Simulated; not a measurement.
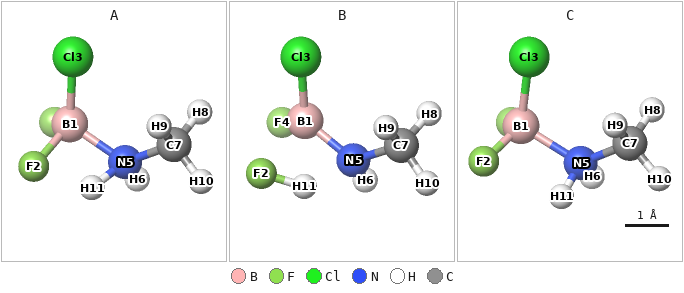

3 geometries from a converged minimum-energy path of CH5BClF2N, shuffled. The picture is a ball-and-stick view, seen at a tilt.

These are results of an electronic-structure code, RKS PBE-D4/def2-SVP, not measurements. Set-up: 7 movable images; climbing image; force threshold 0.05 eV/Å; iteration limit 60; starting path through a guess of the saddle point.

One of them is the converged climbing image. Which?

Answer. B. In order along the path, whose images run from 0 to 8: C (image 2, +0.06 eV), A (image 4, +0.69 eV), B (image 6, +1.46 eV). Breaking: B1–F2 (1.38 → 1.88 at the top → 2.84 Å), N5–H11 (1.03 → 1.45 at the top → 1.80 Å). Forming: F2–H11 (2.27 → 1.07 at the top → 0.95 Å).

Cost: 3.1 min on 4 threads of Arm Neoverse V1, on a shared host, peak memory 0.16 GiB.
